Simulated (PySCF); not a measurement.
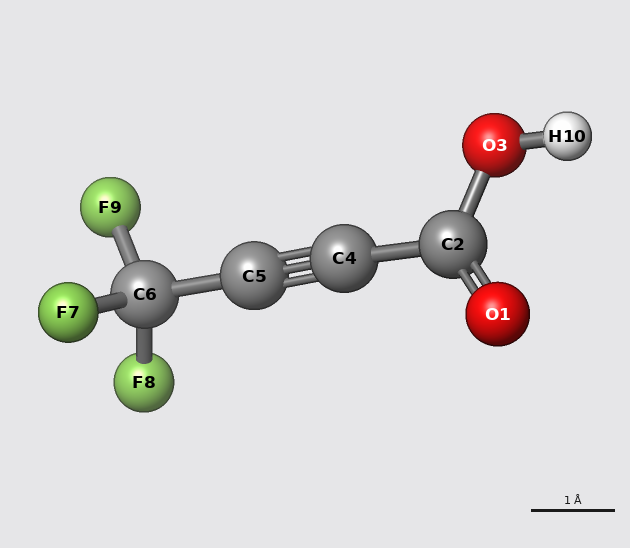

Orthographic view with a scale bar. The computed structure is the end point of a GFN2-xTB optimisation. No frequency run is at hand to confirm it as a minimum.

Reconstruct the coordinates (Å) as seen: x to the right, y up, z towards the viewer, origin at the mean of the atomic positions.

```xyz
10
C4HF3O2
O    2.29  -0.69   1.49
C    1.75   0.15   0.84
O    2.25   1.35   0.55
C    0.44  -0.02   0.24
C   -0.65  -0.22  -0.23
C   -1.97  -0.45  -0.81
F   -2.89  -0.67   0.13
F   -1.98  -1.51  -1.63
F   -2.38   0.60  -1.53
H    3.13   1.46   0.95
```

Time and hardware: the PBE0/pcSseg-1 NMR shielding run behind this (10 atoms in its input) took 14 s (wall time) on one thread of AMD EPYC 9R14, with a peak memory of 0.72 GiB. The host was shared, so the time is rough.
